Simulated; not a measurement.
**CsTlAs: one candidate structure**

Where does CsTlAs go from the start given, LaSF type (P4/nmm, No. 129)?

Program: an electronic-structure code. Level of theory: DFT PBE, scalar-relativistic, plane waves, PAW. These are calculated values, not measurements.

## 1. The system as given

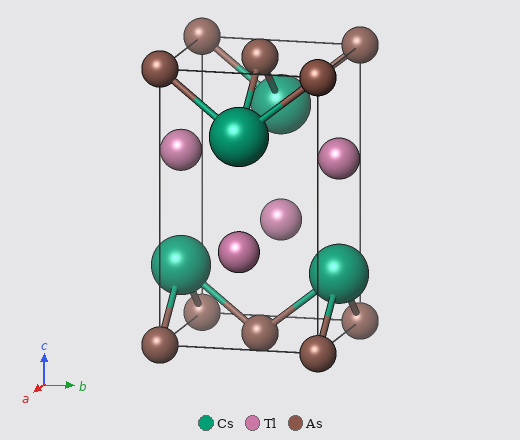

The starting structure, seen slightly off an axis (caesium teal, thallium pink, arsenic brown). Atoms on the faces are drawn again on the opposite ones.

As a file:

```
Cs Tl As
1.0
     4.64017    0.00000    0.00000
     0.00000    4.64017    0.00000
     0.00000    0.00000    8.00549
Cs Tl As
2 2 2
Cartesian
  2.3201 0.0000 1.8453
  0.0000 2.3201 6.1602
  2.3201 0.0000 5.1876
  0.0000 2.3201 2.8179
  0.0000 0.0000 0.0000
  2.3201 2.3201 0.0000
```

## 2. A first look at the start

Contents of input.yaml:

```yaml
crystal:
  lattice:
    - [4.6401695247, 0.0, 0.0]
    - [0.0, 4.6401695247, 0.0]
    - [0.0, 0.0, 8.0054927314]
  atoms:
    - { symbol: Cs, position: [0.5, 0.0, 0.2305] }
    - { symbol: Cs, position: [0.0, 0.5, 0.7695] }
    - { symbol: Tl, position: [0.5, 0.0, 0.648] }
    - { symbol: Tl, position: [0.0, 0.5, 0.352] }
    - { symbol: As, position: [0.0, 0.0, 0.0] }
    - { symbol: As, position: [0.5, 0.5, 0.0] }
basis:
  ecutwfc: 420
kpoints:
  mp_grid: { grid: [4, 4, 2] }
hamiltonian:
  xc: pbe
scf:
  occupations: { method: gaussian, width: 0.1 }
  lower_state_search: "off"
output:
  forces: true
  stress: true
  eigenvalues: true
```

Command:

```
$ dft run input.yaml --threads 1 --pin off --max-ram 2560MiB --backend cpu --events-out ev --progress --plain --runs-dir out
```

Log (excerpt; [...] marks lines left out):

```text
Warning: RAYON_NUM_THREADS=1 ignored (pool sized by the plan → 1); use --threads N
[...]
Pseudopotentials: kind: paw
Pseudopotential: Cs, paw, valence charge 9, recommended cutoff 420 eV (normal), Cs.paw
Pseudopotential: Tl, paw, valence charge 13, recommended cutoff 420 eV (normal), Tl.paw
Pseudopotential: As, paw, valence charge 15, recommended cutoff 420 eV (normal), As.paw
Functional definition: PBE
[...]
Crystal: 6 atoms, lattice volume = 172.368 Å³
Basis set: ecut = 420 eV, 3355 PW (Γ), exchange–correlation on 64×64×108 points (8 copies of the dense FFT grid, shifted against one another)
Bands: 45, of which v1, the nominal top of the filled ones, is band 37 counted from 1 (36 counted from 0)
[...]
SCF converged after 8 iterations
Free energy (F): -43937.984814 eV
[...]
E sigma→0 (E₀):  -43937.970898 eV
Entropy (-TS):   -0.027832 eV (-4.639 meV/atom)
Fermi energy:    9.992013 eV
[...]
--- Forces (eV/Å), atoms counted from 1 ---
  atom   1  Cs     0.00000000     0.00000000     1.51790062
  atom   2  Cs     0.00000000     0.00000000    -1.51790062
  atom   3  Tl     0.00000000     0.00000000     0.63929047
  atom   4  Tl     0.00000000     0.00000000    -0.63929047
  atom   5  As     0.00000000     0.00000000     0.00000000
  atom   6  As     0.00000000     0.00000000     0.00000000
[...]
--- Stress (GPa, compression-positive) ---
       11.517099       0.000000       0.000000
        0.000000      11.517099       0.000000
        0.000000       0.000000       9.411145
  P = ⅓ Tr σ = 10.8151 GPa (108.151 kbar)
--- Band table (eV; the first three rows and the last of 12) ---
[...]
```

Wall time 5.5 s (1 thread of Arm Neoverse V2, shared host); peak memory 0.44 GiB.

From the probe: pressure 10.8 GPa, largest force 1.52 eV/Å, gap on this mesh none (metal). With stress or forces this large, a rough relaxation on a coarse mesh goes ahead of the careful one.

[end of part 1 of 3]
